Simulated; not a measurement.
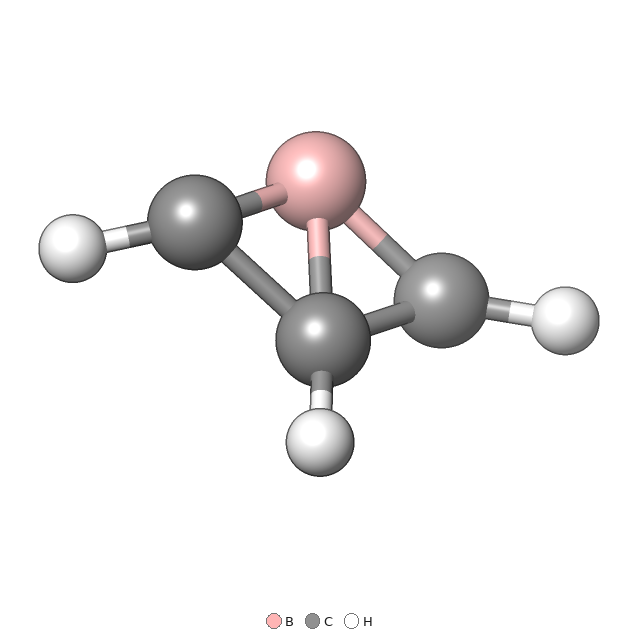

The computed structure is the end point of a PBE-D4/def2-SVP optimisation. No frequency run is at hand to confirm it as a minimum. Properties computed with RKS PBE-D4/def2-SVP.

Question: Give the dipole moment at this level.

Answer: 1.31 D.

Question: Estimate the dispersion correction.

Answer: −10.8 kJ/mol.

Timing: the run behind this (7 atoms in its input) took 22 s on 2 threads of Intel Xeon Platinum 8175M. The host was shared with other jobs. The program was a development build.
